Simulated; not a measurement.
## Al2SSe monolayer in a perpendicular field

Wanted: the out-of-plane response of the Al2SSe monolayer. A positive field points along +c.

Calculated with an electronic-structure code; plane-wave DFT, PBE-D3(BJ), built-in PAW, in the first sound run; inputs show where later runs differ.

## 1. The starting structure

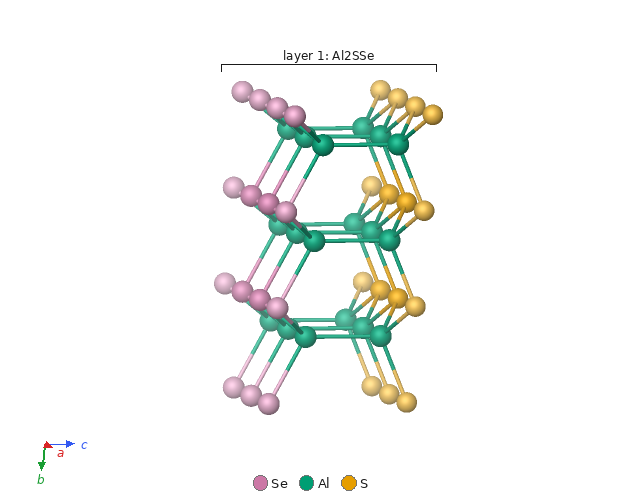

Start, viewed from the side, with the c axis across the page; selenium pink, aluminium teal, sulfur orange. 2×2×1 cells are drawn. Some periodic images of atoms are drawn too.

The cell holds 4 atoms: 1 Se, 2 Al and 1 S. Cell: a = 3.689 Å, b = 3.689 Å, c = 39.951 Å, α = 90.0°, β = 90.0°, γ = 120.0°. Vacuum lies along c.

## 2. Relaxing the slab

The starting cell is a guess, so the in-plane lattice and the atoms are relaxed first, with the slab cut off from its images along the normal.

Input file input.yaml:

```yaml
crystal:
  lattice:
    - [3.6894, 0.0, 0.0]
    - [-1.8447, 3.1951141247, 0.0]
    - [0.0, 0.0, 39.9508750211]
  atoms:
    - { symbol: Se, position: [0.3333333333, 0.6666666667, 0.4442956504] }
    - { symbol: Al, position: [0.0, 0.0, 0.4740851334] }
    - { symbol: Al, position: [0.0, 0.0, 0.5346595262] }
    - { symbol: S, position: [0.3333333333, 0.6666666667, 0.5557043496] }
  periodic: [true, true, false]
kpoints:
  mp_grid: { grid: [12, 12, 1] }
hamiltonian:
  xc: pbe
  dispersion: d3bj
scf:
  occupations: { method: fermi_dirac, width: 0.05 }
  convergence: { dr2_threshold: 1.0e-09 }
relax:
  f_tol: 0.004
  max_steps: 90
  cell: {}
output:
  write_potential: true
  write_density: true
  volumetric_format: npy
```

Launch:

```
$ dft run input.yaml --threads 4 --pin off --max-ram 6144MiB --backend cpu --events-out ev --progress --plain --runs-dir out
```

Numbers of over 12 decimals in the logs are rounded to 6 here.

The program printed:

```text
Warning: relax.cell: scf.convergence.dr2_threshold = 1e-9 eV is looser than the 1.91545388823e-10 eV advised for a relaxation that steers and ends on the stress (1e-10 eV for each atom of the cell: 4, times the square of relax.cell.stress_2d_tol = 0.05 N/m over 14.5 Å (the atoms' height at the walk's start and 5 Å past either face), 3.460e-2 GPa, over a crystal's default 0.05). What an SCF threshold leaves in a stress goes as its square root, and in the free energy as the threshold itself, and one threshold admits the most on a small cell: [figures from the program's tests cut] Set scf.convergence.dr2_threshold to 1.91545388823e-10 eV or tighter. [rest of the remark cut]
Engine: dft, x86_64-unknown-linux-gnu
Pseudopotentials: kind: paw
Pseudopotential: Se, paw, valence charge 16, recommended cutoff 420 eV (normal), Se.paw
Pseudopotential: Al, paw, valence charge 3, recommended cutoff 420 eV (normal), Al.paw
Pseudopotential: S, paw, valence charge 6, recommended cutoff 420 eV (normal), S.paw
Functional definition: PBE
  parameter kappa = 0.804
  parameter beta = 0.066725
  exchange = pbe_x(kappa = kappa, mu = beta*pi^2/3)
  correlation = pbe_c(beta = beta)
Crystal: 4 atoms, lattice volume = 470.943 Å³
Basis set: ecut = 420 eV, 9217 PW (Γ), exchange–correlation on 50×50×540 points (8 copies of the dense FFT grid, shifted against one another)
Bands: 18, of which v1, the nominal top of the filled ones, is band 14 counted from 1 (13 counted from 0)
Symmetry: 6 space group operations
Space group: P3m1 (ITA 156), of the structure as read, at distance tolerance 7.8e-5 Å
k-points: 19 of 144 (time reversal used)
Non-local potential: Se, projectors of the file, l = 0: 2, l = 1: 2, l = 2: 3, l = 3: 1
Non-local potential: Al, projectors of the file, l = 0: 2, l = 1: 2, l = 2: 1
Non-local potential: S, projectors of the file, l = 0: 2, l = 1: 2, l = 2: 2
PAW form: soft (Blöchl's): semilocal exchange-correlation on the pseudo side does not see the compensation charge
PAW one-centre angular grid: Se, 590 points (default); XC on 64 Gauss nodes
PAW one-centre angular grid: Al, 110 points (default); XC on 64 Gauss nodes
PAW one-centre angular grid: S, 110 points (default); XC on 64 Gauss nodes
Initial density: superposition of atomic densities (neutral atoms: chi_scale 0, normalization atom), corrected by the library's trained network
Initial wavefunctions: pseudopotential atomic-orbital guess
Functional: x = pbe(κ = 0.804, μ = 0.219515), c = pbe(β = 0.066725)
SCF iter   1: F=—  HF=-7449.945703 eV  |F-HF|=—  |Δ(HF+E_count)|=         —  Δρ=1.07e-3  dr2=1.51e-2  ethr=1.77e-3  ⟨swp⟩=13.7  Hψ=3058  notcnv=0
preconditioner: auto → Resta (q_TF=auto, 1.704 Å⁻¹)  ε∞=1.6  [insulator: Δε(μ)=1.632 eV  Ē_g=9.251 eV  σ=0.050 eV  W_gap=1.00  n_scr=20 (ndim 8)  ℏωp=7.3 eV  f_vac=0.782  D(μ)=0.00/eV (n_scr^D=0)  ε∞_Penn≈1.6  vacuum switching on, ρ_ref=6.2e-3 e/Å³]
SCF iter   2: F=—  HF=-7449.943498 eV  |F-HF|=—  |Δ(HF+E_count)|=   2.20e-3  Δρ=4.56e-4  dr2=3.08e-3  ethr=5.38e-5  ⟨swp⟩=3.6  Hψ=879  notcnv=0
SCF iter   3: F=—  HF=-7449.943418 eV  |F-HF|=—  |Δ(HF+E_count)|=   8.01e-5  Δρ=2.52e-4  dr2=4.79e-4  ethr=1.10e-5  ⟨swp⟩=2.2  Hψ=498  notcnv=0
SCF iter   4: F=—  HF=-7449.943939 eV  |F-HF|=—  |Δ(HF+E_count)|=   5.21e-4  Δρ=1.42e-4  dr2=5.63e-4  ethr=1.71e-6  ⟨swp⟩=2.6  Hψ=560  notcnv=0
SCF iter   5: F=—  HF=-7449.943959 eV  |F-HF|=—  |Δ(HF+E_count)|=   1.96e-5  Δρ=5.56e-5  dr2=1.33e-5  ethr=1.71e-6  ⟨swp⟩=2.5  Hψ=441  notcnv=0
SCF iter   6: F=—  HF=-7449.943961 eV  |F-HF|=—  |Δ(HF+E_count)|=   2.28e-6  Δρ=1.42e-5  dr2=1.52e-6  ethr=4.75e-8  ⟨swp⟩=3.1  Hψ=679  notcnv=0
SCF iter   7: F=—  HF=-7449.943970 eV  |F-HF|=—  |Δ(HF+E_count)|=   9.12e-6  Δρ=4.03e-6  dr2=7.25e-8  ethr=5.43e-9  ⟨swp⟩=2.9  Hψ=611  notcnv=0
SCF iter   8: F=—  HF=-7449.943970 eV  |F-HF|=—  |Δ(HF+E_count)|=   2.87e-7  Δρ=1.37e-6  dr2=8.70e-9  ethr=2.59e-10  ⟨swp⟩=3.2  Hψ=689  notcnv=0
SCF iter   9: F=-7449.943970 eV  HF=-7449.943970 eV  |F-HF|=7.19e-10  |Δ(HF+E_count)|=   5.92e-8  Δρ=2.21e-7  dr2=3.48e-10  ethr=3.57e-12  ⟨swp⟩=9.9  Hψ=2785  notcnv=0
SCF 1 converged in 9 iterations: F = -7449.943970 eV  dr2 = 3.48e-10
  greatest PAW one-centre occupation: 1.000 electrons in one spin orbital (limit 2), on the Se atom at site 0 (counted from 0), in its partial waves of l = 2
relax step   1: F+E_penalty+E_count = -7449.94397036 eV  Δ(F+E_penalty+E_count) = +0.000e0 eV  max|allowed force component| = 1.222e0 eV/Å  Δτ_max = 0.0000 Å  P = +0.801 N/m  Ω = 470.943 Å³  fix = [c, alpha, beta]  reactions: c +0.000 N/m  (9 SCF iters, accepted)
Crystal: 4 atoms, lattice volume = 462.199 Å³
Basis set: ecut = 420 eV, 8857 PW (Γ), exchange–correlation on 50×50×540 points (8 copies of the dense FFT grid, shifted against one another)
Initial density: handed on by an earlier stage of this run
Initial wavefunctions: those handed on with the density
iter 1 solved again at ethr=5.63e-4 eV; its pass at ethr=3.10e-3 eV (dr2=1.58e-1 eV) is discarded
SCF iter   1: F=—  HF=-7450.167697 eV  |F-HF|=—  |Δ(HF+E_count)|=         —  Δρ=3.77e-3  dr2=1.48e-1  ethr=5.63e-4  ⟨swp⟩=1.7  Hψ=3303  notcnv=0
preconditioner: auto → Resta (q_TF=auto, 1.710 Å⁻¹)  ε∞=1.6  [insulator: Δε(μ)=1.965 eV  Ē_g=9.191 eV  σ=0.050 eV  W_gap=1.00  n_scr=20 (ndim 8)  ℏωp=7.3 eV  f_vac=0.774  D(μ)=0.00/eV (n_scr^D=0)  ε∞_Penn≈1.6  vacuum switching on, ρ_ref=6.1e-3 e/Å³]
SCF iter   2: F=—  HF=-7450.147337 eV  |F-HF|=—  |Δ(HF+E_count)|=   2.04e-2  Δρ=1.98e-3  dr2=5.34e-2  ethr=5.29e-4  ⟨swp⟩=4.5  Hψ=834  notcnv=0  defer=1
SCF iter   3: F=—  HF=-7450.139061 eV  |F-HF|=—  |Δ(HF+E_count)|=   8.28e-3  Δρ=1.14e-3  dr2=8.46e-3  ethr=1.91e-4  ⟨swp⟩=4.1  Hψ=695  notcnv=0
SCF iter   4: F=—  HF=-7450.140047 eV  |F-HF|=—  |Δ(HF+E_count)|=   9.86e-4  Δρ=6.65e-4  dr2=1.02e-2  ethr=3.02e-5  ⟨swp⟩=2.9  Hψ=678  notcnv=0
SCF iter   5: F=—  HF=-7450.138726 eV  |F-HF|=—  |Δ(HF+E_count)|=   1.32e-3  Δρ=2.03e-4  dr2=2.38e-4  ethr=3.02e-5  ⟨swp⟩=2.2  Hψ=472  notcnv=0
SCF iter   6: F=—  HF=-7450.138725 eV  |F-HF|=—  |Δ(HF+E_count)|=   1.47e-6  Δρ=8.17e-5  dr2=8.10e-5  ethr=8.52e-7  ⟨swp⟩=2.8  Hψ=694  notcnv=0
SCF iter   7: F=—  HF=-7450.138636 eV  |F-HF|=—  |Δ(HF+E_count)|=   8.92e-5  Δρ=3.15e-5  dr2=9.06e-6  ethr=2.89e-7  ⟨swp⟩=2.5  Hψ=508  notcnv=0
SCF iter   8: F=—  HF=-7450.138633 eV  |F-HF|=—  |Δ(HF+E_count)|=   2.70e-6  Δρ=5.44e-6  dr2=2.80e-7  ethr=3.24e-8  ⟨swp⟩=2.9  Hψ=569  notcnv=0
SCF iter   9: F=—  HF=-7450.138643 eV  |F-HF|=—  |Δ(HF+E_count)|=   1.04e-5  Δρ=8.37e-7  dr2=4.35e-9  ethr=1.00e-9  ⟨swp⟩=3.3  Hψ=668  notcnv=0
[...]
preconditioner: auto → Resta (q_TF=auto, 1.712 Å⁻¹)  ε∞=1.6  [insulator: Δε(μ)=2.061 eV  Ē_g=9.142 eV  σ=0.050 eV  W_gap=1.00  n_scr=20 (ndim 8)  ℏωp=7.4 eV  f_vac=0.774  D(μ)=0.00/eV (n_scr^D=0)  ε∞_Penn≈1.6  vacuum switching on, ρ_ref=6.1e-3 e/Å³]
SCF iter   2: F=—  HF=-7450.143166 eV  |F-HF|=—  |Δ(HF+E_count)|=   5.00e-4  Δρ=3.90e-4  dr2=3.33e-3  ethr=1.53e-5  ⟨swp⟩=2.7  Hψ=537  notcnv=0
SCF iter   3: F=—  HF=-7450.142714 eV  |F-HF|=—  |Δ(HF+E_count)|=   4.52e-4  Δρ=1.94e-4  dr2=3.81e-4  ethr=1.19e-5  ⟨swp⟩=2.0  Hψ=420  notcnv=0
SCF iter   4: F=—  HF=-7450.142682 eV  |F-HF|=—  |Δ(HF+E_count)|=   3.16e-5  Δρ=1.05e-4  dr2=1.42e-4  ethr=1.36e-6  ⟨swp⟩=2.4  Hψ=595  notcnv=0
SCF iter   5: F=—  HF=-7450.142664 eV  |F-HF|=—  |Δ(HF+E_count)|=   1.87e-5  Δρ=3.06e-5  dr2=3.76e-6  ethr=5.06e-7  ⟨swp⟩=2.3  Hψ=460  notcnv=0
SCF iter   6: F=—  HF=-7450.142575 eV  |F-HF|=—  |Δ(HF+E_count)|=   8.82e-5  Δρ=6.72e-6  dr2=6.93e-7  ethr=1.34e-8  ⟨swp⟩=3.1  Hψ=631  notcnv=0
SCF iter   7: F=—  HF=-7450.142587 eV  |F-HF|=—  |Δ(HF+E_count)|=   1.10e-5  Δρ=2.23e-6  dr2=4.24e-8  ethr=2.47e-9  ⟨swp⟩=2.3  Hψ=490  notcnv=0
SCF iter   8: F=—  HF=-7450.142587 eV  |F-HF|=—  |Δ(HF+E_count)|=   1.15e-8  Δρ=4.71e-7  dr2=1.32e-9  ethr=1.51e-10  ⟨swp⟩=3.5  Hψ=765  notcnv=0
SCF iter   9: F=-7450.142587 eV  HF=-7450.142587 eV  |F-HF|=1.36e-11  |Δ(HF+E_count)|=  9.34e-10  Δρ=1.62e-7  dr2=2.77e-10  ethr=3.57e-12  ⟨swp⟩=10.4  Hψ=2307  notcnv=0
SCF 3 converged in 9 iterations: F = -7450.142587 eV  dr2 = 2.77e-10
relax step   3: F+E_penalty+E_count = -7450.14258652 eV  Δ(F+E_penalty+E_count) = -3.943e-3 eV  max|allowed force component| = 6.541e-2 eV/Å  Δτ_max = 0.0310 Å  P = -0.105 N/m  Ω = 458.852 Å³  energy of the carried Pulay correction = +3.379e-4 eV  fix = [c, alpha, beta]  reactions: c -0.000 N/m  (9 SCF iters, accepted)
[...]
relax step   4: F+E_penalty+E_count = -7450.14275122 eV  Δ(F+E_penalty+E_count) = -1.647e-4 eV  max|allowed force component| = 1.294e-2 eV/Å  Δτ_max = 0.0024 Å  P = -0.041 N/m  Ω = 458.704 Å³  energy of the carried Pulay correction = +3.420e-4 eV  fix = [c, alpha, beta]  reactions: c -0.000 N/m  (7 SCF iters, accepted)
[...]
relax step   5: F+E_penalty+E_count = -7450.14277331 eV  Δ(F+E_penalty+E_count) = -2.209e-5 eV  max|allowed force component| = 4.375e-3 eV/Å  Δτ_max = 0.0012 Å  P = -0.001 N/m  Ω = 458.381 Å³  energy of the carried Pulay correction = +3.512e-4 eV  fix = [c, alpha, beta]  reactions: c -0.000 N/m  (6 SCF iters, accepted)
[...]
relax step   6: F+E_penalty+E_count = -7450.14277361 eV  Δ(F+E_penalty+E_count) = -3.025e-7 eV  max|allowed force component| = 1.342e-3 eV/Å  Δτ_max = 0.0004 Å  P = +0.002 N/m  Ω = 458.399 Å³  energy of the carried Pulay correction = +3.507e-4 eV  fix = [c, alpha, beta]  reactions: c +0.000 N/m  (5 SCF iters, accepted)
Initial wavefunctions: pseudopotential atomic-orbital guess (no wavefunctions were taken with the density)
iter 1 solved again at ethr=6.60e-7 eV; its pass at ethr=3.10e-3 eV (dr2=1.85e-4 eV) is discarded
SCF iter   1: F=—  HF=-7450.142561 eV  |F-HF|=—  |Δ(HF+E_count)|=         —  Δρ=6.18e-6  dr2=3.18e-8  ethr=6.60e-7  ⟨swp⟩=5.0  Hψ=4221  notcnv=0
eigensolver tolerance schedule: the retry pair's looser diagonalisation over-reported the residual by 5819.10 of it (diagonalisation noise at an unbounded share of the residual, at the tolerance the schedule requests for it); recorded, not acted on — ethr = c·dr2/N_el stays at c = 1.0e-1
preconditioner: auto → Resta (q_TF=auto, 1.712 Å⁻¹)  ε∞=1.6  [insulator: Δε(μ)=2.065 eV  Ē_g=9.142 eV  σ=0.050 eV  W_gap=1.00  n_scr=20 (ndim 8)  ℏωp=7.4 eV  f_vac=0.775  D(μ)=0.00/eV (n_scr^D=0)  ε∞_Penn≈1.6  vacuum switching on, ρ_ref=6.1e-3 e/Å³]
SCF iter   2: F=—  HF=-7450.142481 eV  |F-HF|=—  |Δ(HF+E_count)|=   7.93e-5  Δρ=3.06e-6  dr2=1.33e-8  ethr=1.13e-10  ⟨swp⟩=5.0  Hψ=1133  notcnv=0
SCF iter   3: F=—  HF=-7450.142481 eV  |F-HF|=—  |Δ(HF+E_count)|=   6.68e-8  Δρ=1.33e-6  dr2=1.41e-8  ethr=4.76e-11  ⟨swp⟩=2.1  Hψ=609  notcnv=0
SCF iter   4: F=—  HF=-7450.142481 eV  |F-HF|=—  |Δ(HF+E_count)|=   9.71e-9  Δρ=5.69e-7  dr2=5.18e-9  ethr=4.76e-11  ⟨swp⟩=2.8  Hψ=491  notcnv=0
SCF iter   5: F=-7450.142481 eV  HF=-7450.142481 eV  |F-HF|=7.10e-10  |Δ(HF+E_count)|=  6.65e-10  Δρ=2.82e-7  dr2=1.61e-10  ethr=3.57e-12  ⟨swp⟩=13.5  Hψ=2924  notcnv=0
SCF 7 converged in 5 iterations: F = -7450.142481 eV  dr2 = 1.61e-10
relax step   7: F+E_penalty+E_count = -7450.14248132 eV  Δ(F+E_penalty+E_count) = +2.923e-4 eV  max|allowed force component| = 1.355e-3 eV/Å  Δτ_max = 0.0000 Å  P = -0.003 N/m  Ω = 458.399 Å³  fix = [c, alpha, beta]  reactions: c -0.000 N/m  stress off target by 2.85e-3 N/m on what of the cell is left free  SCF on the basis re-selected at this cell (its energy is not comparable with the rows above)  (5 SCF iters)
basis re-selected at this cell: Δ(F+E_penalty+E_count) = +2.923e-4 eV, ΔP = -0.005 N/m vs the last step (what re-selecting the basis moved, of the pressure what is left beyond the Pulay correction that the steps carried, after the strain that the cell walked since its last selection, with what the two solves' SCF thresholds leave and, on support functions, any second-order correction that the steps lacked; it is no m [...]
SCF converged after 5 iterations
Free energy (F): -7450.142481 eV
Harris-Foulkes:  -7450.142481 eV  (|F-HF|=7.10e-10)
Internal energy: -7450.142481 eV  (E = F + TS)
E sigma→0 (E₀):  -7450.142481 eV
Fermi energy:    -4.963455 eV
--- Per-component energies (eV) ---
  E_band       = -721.163532
  E_kinetic    = 271.247152
  E_local      = -50168.179642  (includes V_loc(G=0)·N_el)
  E_nonlocal   = -546.863262
  E_hartree    = 24879.225536
  E_xc         = -280.622346
  E_vxc        = -243.196693  (∫ρ·V_xc dr)
  E_paw        = -3446.002271  (= ΣΔE_a)
  E_vpaw       = 207.378161  (= ΣTr[D̂ρ^β])
  E_aug_tail   = -0.000585  (compensation charges beyond the density's cutoff)
  E_ewald      = 21841.907555
  E_disp       = -0.854618  (pairwise vdW)
  E_smearing   = -0.000000  (= −TS)
  E_closure    = -0.000000  (closes the sum)
  Σ components = -7450.142481   (vs F -7450.142481, Δ=0.00e0)
--- Forces (eV/Å), atoms counted from 1 ---
  atom   1  Se     0.00000000    -0.00000000    -0.00128458
  atom   2  Al     0.00000000     0.00000000     0.00135418
  atom   3  Al     0.00000000     0.00000000    -0.00039695
  atom   4  S     -0.00000000    -0.00000000     0.00032443
  max |Σ_I F_I| component: 2.91e-6 eV/Å
--- 2D stress c σ (N/m, compression-positive) ---
       -0.002853       0.000000      -0.000000
       -0.000000      -0.002853       0.000000
       -0.000000       0.000000      -0.000000
  P = ½ c Tr σ = -0.0029 N/m
--- Band table (eV; the first three rows and the last of 19) ---
  k-point 0: bands = [... 10 lower, -7.5006, -6.2520, -6.2520, -6.2486, -2.8209, -1.8700, -0.6240, -0.6240]
  k-point 1: bands = [... 10 lower, -7.5833, -6.8109, -6.3640, -6.1524, -2.4492, -1.4900 (-1.4900°), -0.9508, -0.4773]
  k-point 2: bands = [... 10 lower, -7.8357, -7.7929, -6.6405, -6.0691, -2.1130, -1.7441, -0.5484, -0.4573]
  k-point 18: bands = [... 10 lower, -9.6786, -8.2528, -7.5372, -6.8344, -3.9297, -1.6557, -1.4352, -0.6272]
  ° read free of the cell's end (the report's vacuum.weakly_bound_levels)
--- Relaxed structure (6 steps of the walk, 6 accepted, 1 SCFs on fresh bases) ---
  F+E_penalty+E_count = -7450.14248132 eV   max|allowed force component| = 1.355e-3 eV/Å   (the final SCF, on the basis selected at the relaxed cell)
  cell:  # Å, volume = 458.3994 Å³
    - [3.639934, 0.0, 0]
    - [-1.819967, 3.152276, 0]
    - [0, 0, 39.9508750211]
  atoms:
    - { symbol: Se, position: [0.333333, 0.666667, 0.440706] }
    - { symbol: Al, position: [0, -3.7007434155248937e-17, 0.471193] }
    - { symbol: Al, position: [0, -3.7007434155248937e-17, 0.535530] }
    - { symbol: S, position: [0.333333, 0.666667, 0.561316] }
```

Run time: 25 s. Hardware: 4 threads of Intel Xeon Platinum 8375C at 2.90GHz (Ice Lake), shared host; peak memory 0.82 GiB; 90 s of CPU time.

Step by step:

```csv
step,energy less that of the first step (eV),largest force component (eV/Å),volume (Å³)
1,0.0000,1.2222,470.94
2,-0.1947,0.1690,462.20
3,-0.1986,0.0654,458.85
4,-0.1988,0.0129,458.70
5,-0.1988,0.0044,458.38
6,-0.1988,0.0013,458.40
7*,-0.1985,0.0014,458.40
```

Relaxation steps marked * repeat the geometry before them on a plane-wave basis chosen anew for their cell, so energy and pressure can jump there.

Forces are held to the 6 operations that the run works with; a distortion that breaks them can't arise in this run.

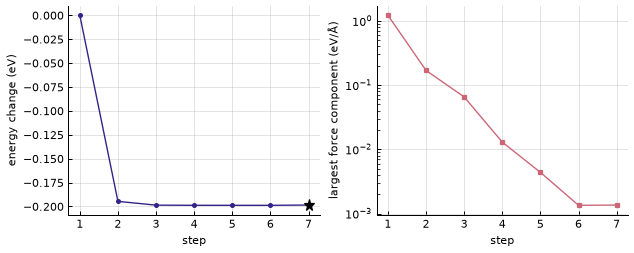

Energy and largest force along the relaxation. Stars mark steps on a basis chosen anew.

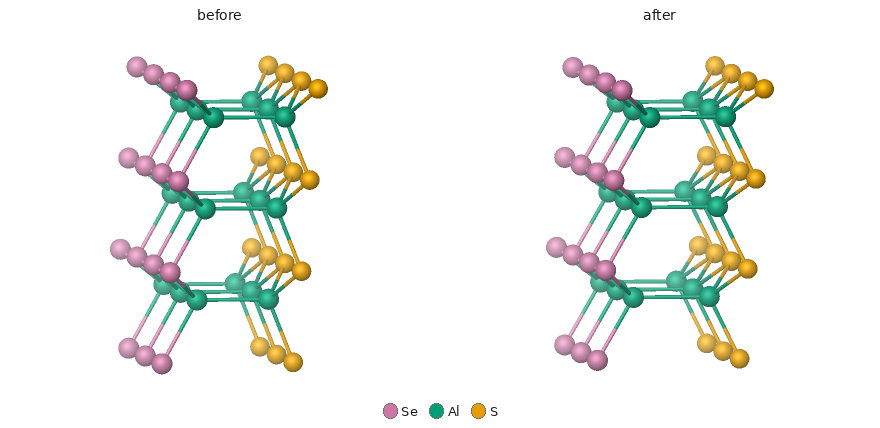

The structure before and after the relaxation, drawn at the same scale.

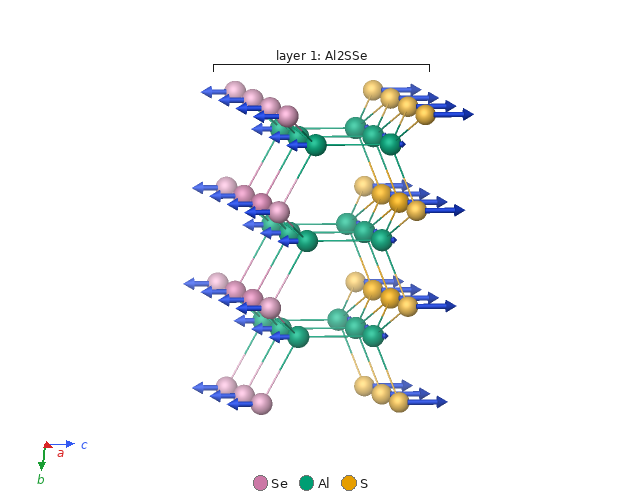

Displacements in the relaxation, exaggerated, measured against the changing cell; the longest in the cell stands for 0.22 Å. 2×2×1 cells are drawn. Some periodic images of atoms are drawn too.

```csv
cell as run,before,after,change
a (Å),3.689,3.640,-1.3 %
b (Å),3.689,3.640,-1.3 %
```

The atoms that moved most (Å, along periodic axes as changes of fractional coordinates times the final cell, across vacuum about the mean position):

```csv
atom,dx,dy,dz,length
S4,0.000,0.000,0.224,0.224
Se1,0.000,0.000,-0.143,0.143
Al2,0.000,0.000,-0.116,0.116
Al3,0.000,0.000,0.035,0.035
```

This step gave:

* gap on the k-mesh: 2.065 eV

The lattice constant a goes from 3.689 to 3.640 Å.

[end of part 1 of 4]

[Logs are printed without paths, hosts, clocks, repeated set-up lines and the standing remarks that a program may print on its own settings, such as how far it seeks lower states.]

[Hosts, paths, dates, database ids (printed as entryN), source tags and the programs' standing remarks are cut or masked in the printed files.]

[Maps of the electrostatic potential energy from the program leave out the sawtooth potential of an applied field or a dipole correction, so their vacuum need not be flat; planar profiles and work functions include it.]
